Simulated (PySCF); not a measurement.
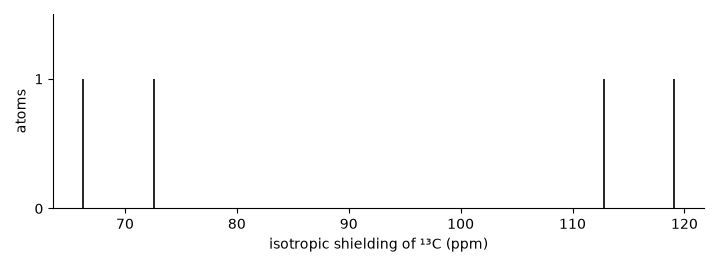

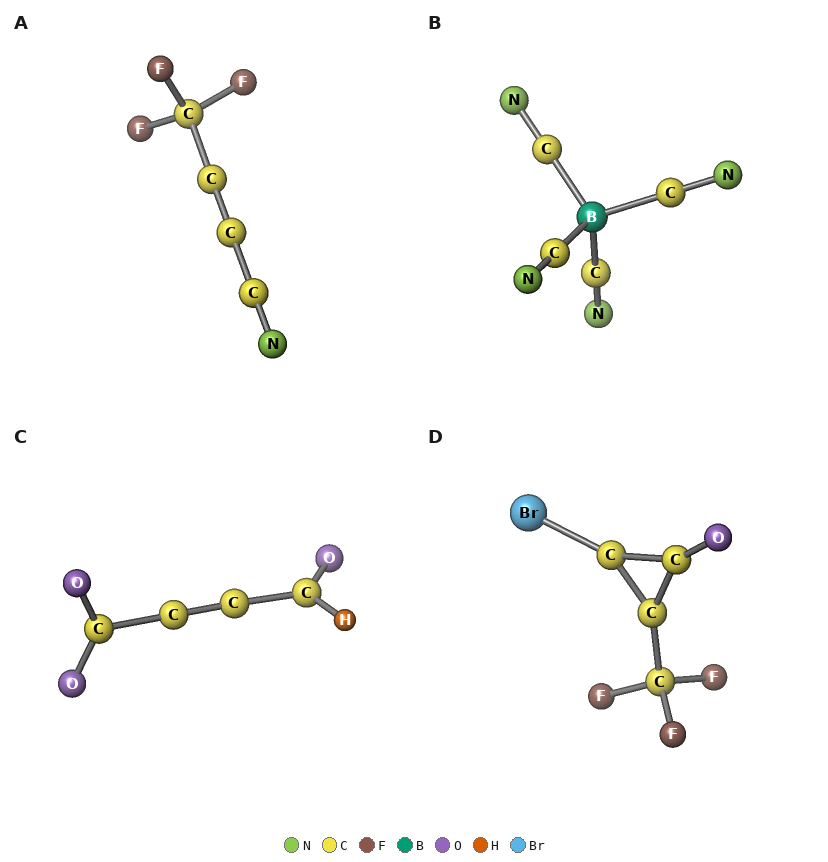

The sticks are computed shieldings of one of the molecules, for one fixed geometry (PBE0-D3(BJ)/def2-SVP) without averaging over rotations. Low shielding means a high chemical shift. Method: GIAO PBE0/pcSseg-1 NMR shielding, non-relativistic, IEF-PCM chloroform (PySCF 2.14.0).

Question: Which molecule gives this pattern?

Answer: A, `N#CC#CC(F)(F)F`. Its 4 C atoms give lines at 66.2, 72.6, 112.8, 119.1 ppm.

Timing: 4 timed runs behind this (PBE0/pcSseg-1 NMR shielding; inputs of 8 to 9 atoms) took 21 to 52 s of wall time each, on one thread (processor not recorded).
